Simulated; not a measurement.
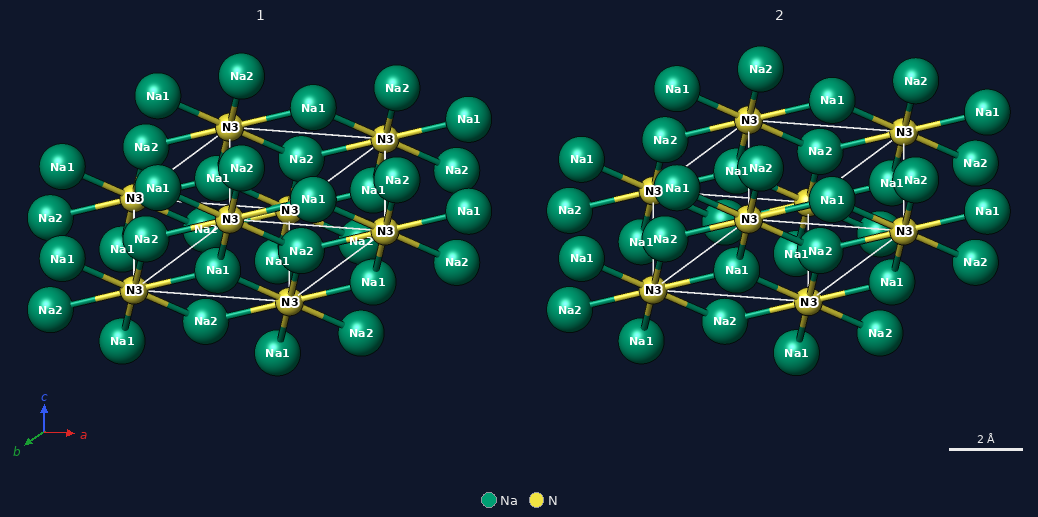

Two geometries of crystalline Na₂N (a generated structure, set up in P6/mmm) (coarse preliminary run), drawn at one scale. One is the start of a relaxation, the other its converged end. Style: ball-and-stick. Shown: the cell of the calculation, from a free direction.

Computed with an electronic-structure code, DFT PBE, scalar-relativistic, plane waves, PAW. Settings: plane-wave cutoff 420 eV; k-point mesh 6 × 6 × 6; occupations gaussian; smearing width 0.1 eV; no spin polarisation; cell and atoms relaxed; force threshold 0.04 eV/Å; at most 70 steps.

Which geometry has the lower energy?

Answer. Structure 1 is the relaxed one. The atoms keep their places relative to the cell (all moves are under 0.005 Å). The drawn cell changes as follows: a = b 4.337 → 4.343 Å (+0.1 %), c 3.341 → 3.099 Å (−7.2 %); the volume changes by −7.0 %. Some distances before and after: Na1–Na1 3.341 → 3.099 Å. The space group stays P6/mmm (No. 191). Over 2 accepted moves (3 points after the start) the energy falls by 18.3 meV per cell of the calculation. All forces vanish by symmetry, so only the cell relaxes. The pressure goes from −0.21 to −0.03 GPa. The SCF was repeated once at an unchanged geometry on a basis and grid sized afresh for the cell, which shifted the energy by 1.9 meV per cell of the calculation at most. The run took 10 s on 1 thread of Arm Neoverse N1, on a shared host, peak memory 0.3 GiB.
